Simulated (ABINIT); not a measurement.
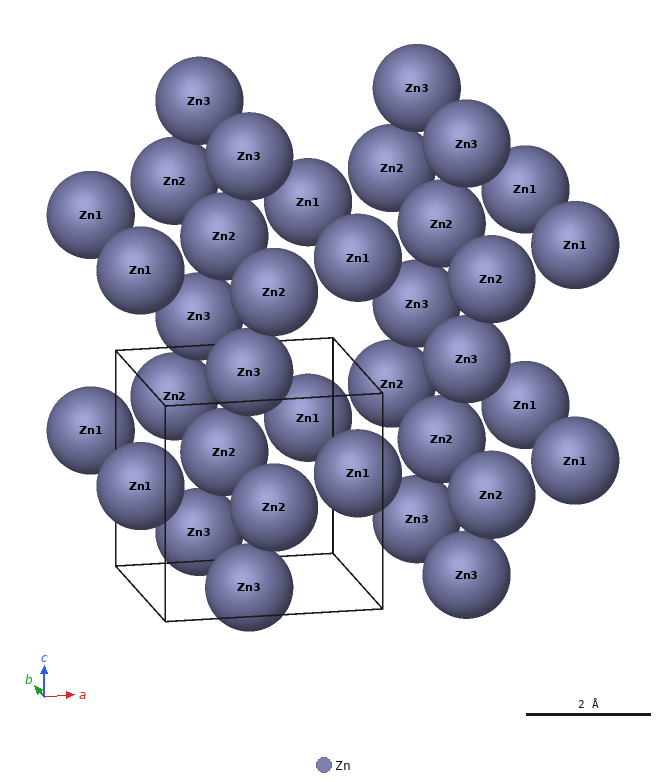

Figure 1. The input geometry (spheres-only view of the cell of the calculation, repeated 2 × 2 × 2, seen slightly off an axis; atoms are numbered from 1 in the order of the input). An atom can appear more than once, as a periodic image.

Zn: positron calculation (part 1 of 2)

The run: positron calculation of Zn (Pm-3m, 3 atoms in the cell). Method and program: Kohn-Sham DFT of a periodic cell, LDA, JTH PAW LDA v2.0, no spin polarisation (ABINIT 10.8.3).

The structure was built on a prototype by a generator; it need not be a known phase. The run did not end well.

## Input
```
# Datasets
ndtset 2

# Pseudopotentials
pp_dirpath "./"
pseudos "Zn.LDA_PW-JTH.xml"

# Structure
acell 3*1.0
rprim
     6.8383418927     0.0000000000     0.0000000000
     0.0000000000     6.8383418927     0.0000000000
     0.0000000000     0.0000000000     6.8383418927
ntypat 1
znucl 30
natom 3
typat 1 1 1
chkprim 0
chksymtnons 0
tolsym 1.0e-6
xred
            0.0            1/2            1/2
            1/2            0.0            1/2
            1/2            1/2            0.0

# Plane-wave basis
ecut 22.0
pawecutdg 44.0
ecutsm 0.5

# Exchange and correlation
ixc 7

# SCF cycle
nstep 80
nline 1

# Output
iomode 3
prteig 0
prtebands 0
prtwf 0

# Dataset 1: electrons
kptopt1 1
ngkpt1 5 5 5
nshiftk1 1
shiftk1 0.0 0.0 0.0
nband1 22
occopt1 3
tsmear1 0.136 eV
tolvrs1 1.0e-10
prtden1 1

# Dataset 2: positron in the electrons' density
positron2 1
ixcpositron2 11
getden2 1
kptopt2 0
nkpt2 1
kpt2 0.0 0.0 0.0
nband2 1
occopt2 2
occ2 1.0
posocc2 1.0
toldfe2 1.0e-7
nline2 10
nnsclo2 2
optforces2 0
optstress2 0
prtden2 0
```

Launched with:
```bash
abinit run.abi > log 2>&1
```

## Log
```
.Version 10.8.3 of ABINIT
 DATASET    1 : space group Pm -3 m (#221); Bravais cP (primitive cubic)
================================================================================
 Values of the parameters that define the memory need for DATASET  1.
     intxc =       0    ionmov =       0      iscf =      17    lmnmax =      18
     lnmax =       6     mgfft =      30  mpssoang =       3    mqgrid =    3001
     natom =       3  nloc_mem =       2    nspden =       1   nspinor =       1
    nsppol =       1      nsym =      48    n1xccc =       1    ntypat =       1
    occopt =       3   xclevel =       1
       mpw =        1594          nfft =       27000          nkpt =          10
 PAW method is used; the additional fine FFT grid is defined by:
   mgfftf=        45    nfftf =     91125
================================================================================
================================================================================

 DATASET    2 : space group Pm -3 m (#221); Bravais cP (primitive cubic)
================================================================================
 Values of the parameters that define the memory need for DATASET  2.
     intxc =       0    ionmov =       0      iscf =      17    lmnmax =      18
     lnmax =       6     mgfft =      30  mpssoang =       3    mqgrid =    3001
     natom =       3  nloc_mem =       2    nspden =       1   nspinor =       1
    nsppol =       1      nsym =      48    n1xccc =       1    ntypat =       1
    occopt =       2   xclevel =       1
       mpw =         788          nfft =       27000          nkpt =           1
 PAW method is used; the additional fine FFT grid is defined by:
   mgfftf=        45    nfftf =     91125
================================================================================
================================================================================

--------------------------------------------------------------------------------
------------- Echo of variables that govern the present computation ------------
--------------------------------------------------------------------------------
 -outvars: echo values of preprocessed input variables --------
            acell      1.0000000000E+00  1.0000000000E+00  1.0000000000E+00 Bohr
              amu      6.53900000E+01
          chkprim           0
      chksymtnons           0
             ecut      2.20000000E+01 Hartree
           ecutsm      5.00000000E-01 Hartree
           getden1          0
           getden2          1
              ixc           7
      ixcpositron1          1
      ixcpositron2         11
           jdtset        1    2
           kptopt1          1
           kptopt2          0
         kptrlatt        5    0    0      0    5    0      0    0    5
          kptrlen1     3.41917095E+01
          kptrlen2     3.00000000E+01
            natom           3
            nband1         22
            nband2          1
           ndtset           2
            ngfft          30      30      30
          ngfftdg          45      45      45
             nkpt1         10
             nkpt2          1
            nline1          1
            nline2         10
           nnsclo1          0
           nnsclo2          2
            nstep          80
             nsym          48
           ntypat           1
           occopt1          3
           occopt2          2
        optforces1          2
        optforces2          0
        optstress1          1
        optstress2          0
        pawecutdg      4.40000000E+01 Hartree
         positron1          0
         positron2          1
           prtden1          1
           prtden2          0
        prtebands           0
           prteig           0
            prtwf           0
            rprim      6.8383418927E+00  0.0000000000E+00  0.0000000000E+00
                       0.0000000000E+00  6.8383418927E+00  0.0000000000E+00
                       0.0000000000E+00  0.0000000000E+00  6.8383418927E+00
           shiftk1     0.00000000E+00  0.00000000E+00  0.00000000E+00
           shiftk2     5.00000000E-01  5.00000000E-01  5.00000000E-01
          spgroup         221
           toldfe1     0.00000000E+00 Hartree
           toldfe2     1.00000000E-07 Hartree
           tolsym      1.00000000E-06
           tolvrs1     1.00000000E-10
           tolvrs2     0.00000000E+00
           tsmear1     4.99790782E-03 Hartree
           tsmear2     1.00000000E-02 Hartree
            typat      1  1  1
           useylm           1
           xangst      0.0000000000E+00  1.8093473438E+00  1.8093473438E+00
                       1.8093473438E+00  0.0000000000E+00  1.8093473438E+00
                       1.8093473438E+00  1.8093473438E+00  0.0000000000E+00
            xcart      0.0000000000E+00  3.4191709463E+00  3.4191709463E+00
                       3.4191709463E+00  0.0000000000E+00  3.4191709463E+00
                       3.4191709463E+00  3.4191709463E+00  0.0000000000E+00
             xred      0.0000000000E+00  5.0000000000E-01  5.0000000000E-01
                       5.0000000000E-01  0.0000000000E+00  5.0000000000E-01
                       5.0000000000E-01  5.0000000000E-01  0.0000000000E+00
            znucl       30.00000

================================================================================

 chkinp: Checking input parameters for consistency, jdtset=   1.

 chkinp: Checking input parameters for consistency, jdtset=   2.

================================================================================
== DATASET  1 ==================================================================

--- !DatasetInfo
iteration_state: {dtset: 1, }
dimensions: {natom: 3, nkpt: 10, mband: 22, nsppol: 1, nspinor: 1, nspden: 1, mpw: 1594, }
cutoff_energies: {ecut:  22.0, pawecutdg:  44.0, }
electrons: {nelect:   3.60000000E+01, charge:   0.00000000E+00, occopt:   3.00000000E+00, tsmear:   4.99790782E-03, }
meta: {optdriver: 0, ionmov: 0, optcell: 0, iscf: 17, paral_kgb: 0, }
...

 Exchange-correlation functional for the present dataset will be:
  LDA: Perdew-Wang 92 LSD fit to Ceperley-Alder data - ixc=7
  J.P.Perdew and Y.Wang, PRB 45, 13244 (1992)

 Real(R)+Recip(G) space primitive vectors, cartesian coordinates (Bohr,Bohr^-1):
 R(1)=  6.8383419  0.0000000  0.0000000  G(1)=  0.1462343  0.0000000  0.0000000
 R(2)=  0.0000000  6.8383419  0.0000000  G(2)=  0.0000000  0.1462343  0.0000000
 R(3)=  0.0000000  0.0000000  6.8383419  G(3)=  0.0000000  0.0000000  0.1462343
 Unit cell volume ucvol=  3.1978083E+02 bohr^3
 Angles (23,13,12)=  9.00000000E+01  9.00000000E+01  9.00000000E+01 degrees

 Coarse grid specifications (used for wave-functions):

 getcut: wavevector=  0.0000  0.0000  0.0000  ngfft=  30  30  30
         ecut(hartree)=     22.000   => boxcut(ratio)=   2.07775

 Fine grid specifications (used for densities):

 getcut: wavevector=  0.0000  0.0000  0.0000  ngfft=  45  45  45
         ecut(hartree)=     44.000   => boxcut(ratio)=   2.15482

--- Pseudopotential description ------------------------------------------------
- pspini: atom type   1  psp file is ./Zn.LDA_PW-JTH.xml
 Pseudopotential format is: paw10
 basis_size (lnmax)=  6 (lmn_size= 18), orbitals=   0   0   1   1   2   2
 Spheres core radius: rc_sph= 2.30769763
 Shapefunction is SIN type: shapef(r)=[sin(pi*r/rshp)/(pi*r/rshp)]**2
 Radius for shape functions =  1.80965103
 Compensation charge density is not taken into account in XC energy/potential

   7.92733028E+02                                ecore*ucvol(ha*bohr**3)
--------------------------------------------------------------------------------

================================================================================

--- !BeginCycle
iteration_state: {dtset: 1, }
solver: {iscf: 17, nstep: 80, nline: 1, wfoptalg: 10, }
tolerances: {tolvrs: 1.00E-10, }
...

     iter   Etot(hartree)      deltaE(h)  residm     nres2
 ETOT  1  -188.95900791627    -1.890E+02 8.136E+00 3.002E+01
 ETOT  2  -192.83478109676    -3.876E+00 5.215E+00 3.928E+01
 ETOT  3  -192.97045489094    -1.357E-01 1.812E+00 8.757E-01
 ETOT  4  -193.27380598509    -3.034E-01 1.432E+00 5.757E+00
 ETOT  5  -193.37865064384    -1.048E-01 8.821E-01 1.315E+00
 ETOT  6  -193.44930756036    -7.066E-02 4.880E-01 1.218E+00
 ETOT  7  -193.48526080328    -3.595E-02 4.912E-01 7.797E-01
 ETOT  8  -193.50861354822    -2.335E-02 2.816E-01 1.589E-01
 ETOT  9  -193.52240550449    -1.379E-02 3.258E-01 6.094E-01
 ETOT 10  -193.54074829502    -1.834E-02 1.781E-01 3.105E+00
[... 60 further cycles ...]
 ETOT 71  -193.53909239546    -1.171E-08 1.146E-02 4.121E-06
 ETOT 72  -193.53909239724    -1.782E-09 2.649E-03 1.093E-06
 ETOT 73  -193.53909241656    -1.932E-08 1.048E-02 1.423E-06
 ETOT 74  -193.53909242645    -9.882E-09 2.347E-03 8.149E-07
 ETOT 75  -193.53909243136    -4.920E-09 9.545E-03 2.061E-06
 ETOT 76  -193.53909243451    -3.146E-09 2.080E-03 1.260E-06
 ETOT 77  -193.53909243453    -1.486E-11 8.666E-03 4.082E-07
 ETOT 78  -193.53909243531    -7.859E-10 1.845E-03 1.317E-07
 ETOT 79  -193.53909243598    -6.674E-10 7.840E-03 6.121E-08
 ETOT 80  -193.53909243866    -2.679E-09 1.637E-03 6.762E-07

 Cartesian components of stress tensor (hartree/bohr^3)
  sigma(1 1)= -1.82994012E-07  sigma(3 2)=  0.00000000E+00
  sigma(2 2)= -1.82994012E-07  sigma(3 1)=  0.00000000E+00
  sigma(3 3)= -1.82994012E-07  sigma(2 1)=  0.00000000E+00

 scprqt:  WARNING -
  nstep=   80 was not enough SCF cycles to converge;
  density residual=  6.762E-07 exceeds tolvrs=  1.000E-10

--- !ResultsGS
iteration_state: {dtset: 1, }
comment   : Summary of ground state results
lattice_vectors:
- [  6.8383419,   0.0000000,   0.0000000, ]
- [  0.0000000,   6.8383419,   0.0000000, ]
- [  0.0000000,   0.0000000,   6.8383419, ]
lattice_lengths: [   6.83834,    6.83834,    6.83834, ]
lattice_angles: [ 90.000,  90.000,  90.000, ] # degrees, (23, 13, 12)
lattice_volume:   3.1978083E+02
convergence: {deltae: -2.679E-09, res2:  6.762E-07, residm:  1.637E-03, diffor: null, }
etotal    :  -1.93539092E+02
entropy   :   0.00000000E+00
fermie    :   3.49726607E-01
cartesian_stress_tensor: # hartree/bohr^3
- [ -1.82994012E-07,   0.00000000E+00,   0.00000000E+00, ]
- [  0.00000000E+00,  -1.82994012E-07,   0.00000000E+00, ]
- [  0.00000000E+00,   0.00000000E+00,  -1.82994012E-07, ]
pressure_GPa:   5.3839E-03
xred      :
- [  0.0000E+00,   5.0000E-01,   5.0000E-01, Zn]
- [  5.0000E-01,   0.0000E+00,   5.0000E-01, Zn]
- [  5.0000E-01,   5.0000E-01,   0.0000E+00, Zn]
cartesian_forces: # hartree/bohr
- [ -0.00000000E+00,  -0.00000000E+00,  -0.00000000E+00, ]
- [ -0.00000000E+00,  -0.00000000E+00,  -0.00000000E+00, ]
- [ -0.00000000E+00,  -0.00000000E+00,  -0.00000000E+00, ]
force_length_stats: {min:   0.00000000E+00, max:   0.00000000E+00, mean:   0.00000000E+00, }
...

 Integrated electronic density in atomic spheres:
 ------------------------------------------------
 Atom  Sphere_radius  Integrated_density
    1        2.30770         10.85296442
    2        2.30770         10.85296442
    3        2.30770         10.85296442

================================================================================

 ----iterations are completed or convergence reached----
```

Run time: the ABINIT run behind this (3 atoms in its input) lasted 31 s of wall time on one thread of Arm Neoverse V2. The host was shared with other jobs, which can slow a run.
